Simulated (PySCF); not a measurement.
NMR shielding calculation, with input and output: BSi2NH8O2

- system: BSi2NH8O2, SMILES OB(O)N([SiH3])[SiH3]
- method: GIAO PBE0/pcSseg-1 NMR shielding, non-relativistic, gas phase (PySCF 2.14.0)

Some settings of this run were made unusual or wrong on purpose. The geometry comes from this level: GFN2-xTB. Figures and captions count atoms from 1; the log counts them from 0 in places.

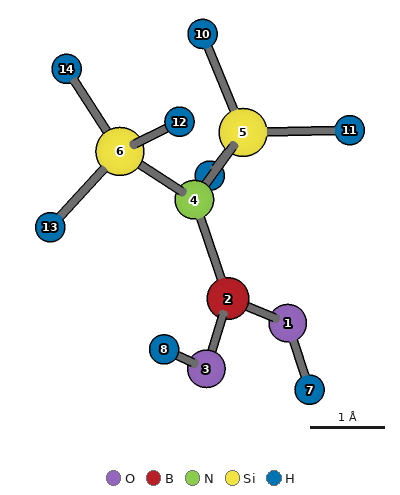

Fig. 1: The structure as given in the input (ball-and-stick view, seen at a tilt; atoms are numbered from 1 in the order of the input). Bond lengths as drawn: B–N 1.43 Å, B–O 1.36 Å, H–O 0.95 to 0.96 Å, H–Si 1.46 to 1.47 Å and N–Si 1.73 to 1.76 Å.

**Input file**
```
{"job": {"kind": "nmr", "xc": "PBE0", "basis": "pcSseg-1", "pop": false, "scf": {"guess": "random", "max_cycle": 63}}, "charge": 0, "multiplicity": 1}
O     -1.637803     1.439528     0.239099
B     -0.306488     1.195855     0.089490
O      0.544272     2.260139     0.089974
N      0.054670    -0.178798    -0.048469
Si    -1.348016    -1.232871     0.063488
Si     1.691472    -0.727564    -0.214804
H     -1.865543     2.365603     0.328453
H      1.469968     2.056455    -0.021128
H     -2.263895    -0.928615    -1.033847
H     -0.800469    -2.584956    -0.079385
H     -1.970394    -1.071729     1.376528
H      2.323799    -0.827130     1.109384
H      2.442883     0.249680    -1.022246
H      1.664867    -2.016069    -0.898702
```

The first line tells a small driver script what to run in PySCF; the rest is the geometry in Å.

Launch command:
```bash
OMP_NUM_THREADS=1 python <driver script> task.json out
```

**Log**
```
start from random orthonormal orbitals
final grid: 111448 points
cycle   1  E = -734.8530094862  dE = -5.037e+02  |g| = 2.960e+01  |ddm| = 1.342e+02
cycle   2  E = -592.6941065857  dE =  1.422e+02  |g| = 2.278e+01  |ddm| = 1.141e+02
cycle   3  E = -705.3869000814  dE = -1.127e+02  |g| = 1.577e+01  |ddm| = 1.155e+02
cycle   4  E = -704.5303354597  dE =  8.566e-01  |g| = 1.903e+01  |ddm| = 2.359e+01
cycle   5  E = -784.2775424827  dE = -7.975e+01  |g| = 7.216e+00  |ddm| = 2.088e+01
cycle   6  E = -754.5467300215  dE =  2.973e+01  |g| = 1.074e+01  |ddm| = 2.844e+01
cycle   7  E = -799.4569422307  dE = -4.491e+01  |g| = 4.972e+00  |ddm| = 2.351e+01
cycle   8  E = -802.7976609088  dE = -3.341e+00  |g| = 4.779e+00  |ddm| = 2.382e+01
cycle   9  E = -812.9795419542  dE = -1.018e+01  |g| = 1.580e+00  |ddm| = 2.163e+01
cycle  10  E = -813.3899457095  dE = -4.104e-01  |g| = 6.275e-01  |ddm| = 1.339e+00
cycle  11  E = -813.4610537836  dE = -7.111e-02  |g| = 2.501e-01  |ddm| = 6.267e-01
cycle  12  E = -813.4710709330  dE = -1.002e-02  |g| = 1.081e-01  |ddm| = 2.383e-01
cycle  13  E = -813.4734380176  dE = -2.367e-03  |g| = 2.766e-02  |ddm| = 8.649e-02
cycle  14  E = -813.4736425346  dE = -2.045e-04  |g| = 9.520e-03  |ddm| = 3.128e-02
cycle  15  E = -813.4736614973  dE = -1.896e-05  |g| = 3.108e-03  |ddm| = 9.425e-03
cycle  16  E = -813.4736630672  dE = -1.570e-06  |g| = 1.409e-03  |ddm| = 2.470e-03
cycle  17  E = -813.4736634179  dE = -3.507e-07  |g| = 1.935e-04  |ddm| = 9.380e-04
cycle  18  E = -813.4736634255  dE = -7.603e-09  |g| = 2.146e-05  |ddm| = 1.821e-04
cycle  19  E = -813.4736634256  dE = -1.296e-10  |g| = 5.271e-06  |ddm| = 3.279e-05
converged SCF energy = -813.4736634256

GIAO shielding tensors (ppm)
atom      isotropic    diamagn.    paramagn.     s11        s22        s33       span
  0 O      240.239     389.123    -148.884    182.427    263.416    274.873     92.446
  1 B       80.166     195.891    -115.724     67.028     84.505     88.966     21.937
  2 O      244.832     387.965    -143.133    172.274    275.391    286.830    114.555
  3 N      241.598     332.157     -90.559    180.356    257.553    286.885    106.528
  4 Si     397.245     879.821    -482.576    361.813    370.021    459.901     98.087
  5 Si     404.095     881.059    -476.964    362.893    377.220    472.170    109.277
  6 H       28.112      30.644      -2.532     21.181     23.612     39.542     18.361
  7 H       28.207      33.553      -5.346     20.123     26.221     38.277     18.153
  8 H       26.794      29.309      -2.515     23.252     25.006     32.124      8.872
  9 H       27.197      29.910      -2.713     23.479     26.474     31.638      8.160
 10 H       26.829      29.317      -2.488     23.333     24.998     32.157      8.824
 11 H       26.929      29.764      -2.835     23.228     24.693     32.866      9.638
 12 H       26.950      30.708      -3.759     23.354     25.840     31.654      8.300
 13 H       26.986      29.881      -2.895     23.324     25.810     31.823      8.499
```

**Outcome**

| quantity | value |
| --- | --- |
| outcome | converged |
| total energy | −813.473663 hartree |
| HOMO | −7.71 eV |
| LUMO | 0.10 eV |
| dipole moment | 1.09 D |
| isotropic shielding, O | 240.2 to 244.8 ppm |
| isotropic shielding, B | 80.2 ppm |
| isotropic shielding, N | 241.6 ppm |
| isotropic shielding, Si | 397.2 to 404.1 ppm |
| isotropic shielding, H | 26.8 to 28.2 ppm |
| hardware | 1 CPU thread, shared host |
| wall time | 21 s |
| peak memory | 0.7 GiB |

**What went wrong**

Some settings of this run were drawn to be unusual or wrong. It converged; results that depend on the unusual settings are not reference values.

Hardware used: one thread of Arm Neoverse V1. The machine was shared with other jobs.
